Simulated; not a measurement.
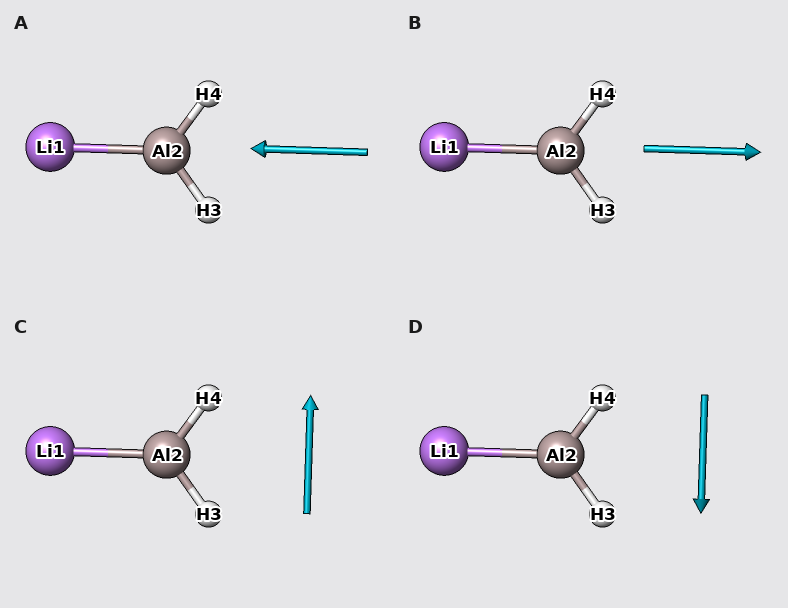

The same molecule four times, each with an arrow. The computed structure is the end point of a PBE0-D4/def2-TZVP optimisation. No frequency run is at hand to confirm it as a minimum. Level of theory: RKS PBE0-D4/def2-TZVP.

Which arrow points along the dipole moment, from the negative to the positive end?

Answer. A. The dipole moment is 6.68 D; it points from the side of H3, H4 to the side of Li1 (the outermost atoms at the two ends).

Run time: the PBE0-D4/def2-TZVP relaxation behind this (4 atoms in its input) needed 3.5 s (wall time) on 2 threads of Arm Neoverse V1. The host was shared, and the program was a development build.
